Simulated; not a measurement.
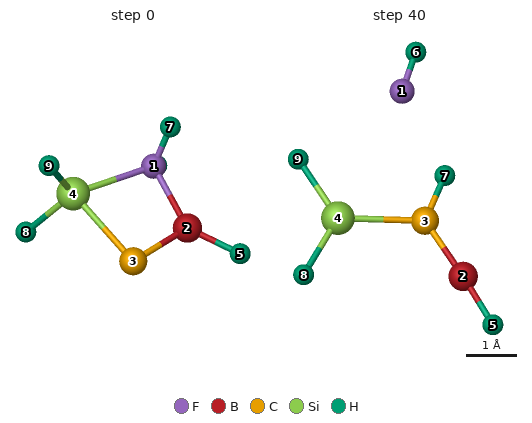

The structure of CH5BFSi (charge +1) before (left) and after (right) a relaxation, at one scale.

The picture is a ball-and-stick view, seen at a tilt.



Theory: RKS PBE-D4/def2-SVP. Set-up: force threshold 0.03 eV/Å; at most 250 steps.

Question: Describe what moved and what it gained.

Answer: The atom that moves furthest after the best rigid fit is H6 (2.28 Å). By element the largest moves are H 2.28 Å, F 1.65 Å, C 1.17 Å, B 1.07 Å, Si 0.54 Å. Near-neighbour distances that change, for instance: F1–B2 1.550 → 4.232 Å, C3–H7 2.966 → 1.113 Å, F1–Si4 1.846 → 3.220 Å, F1–H7 0.910 → 2.020 Å. New bonds form: C3–H7 (2.97 → 1.11 Å). Bonds break: F1–B2 (1.55 → 4.23 Å), F1–H7 (0.91 → 2.02 Å), F1–Si4 (1.85 → 3.22 Å). Among the angles between lasting bonds that change: C3–B2–H5 116.0° → 177.1°, B2–C3–Si4 90.1° → 120.7°, C3–Si4–H8 102.1° → 120.4°. After 37 accepted moves (40 points after the start) the energy has fallen by 1361.0 kJ/mol. Largest force component: 8.6 eV/Å at the start, 0.006 eV/Å at the end. The line search rejected the trial steps at points 29, 37, 39 of the run, counted from 0. The forces were under the threshold at step 28 (counted from 0), but the run went on from there.

A run of the calculation behind this (9 atoms in its input) took 69 s of wall time on 2 threads of Intel Xeon Platinum 8175M. Launch command: `dft run in.yaml --threads 2 --pin off --events-out ev --progress --plain --max-ram 4352MiB`. The host was shared, and the program was a development build.
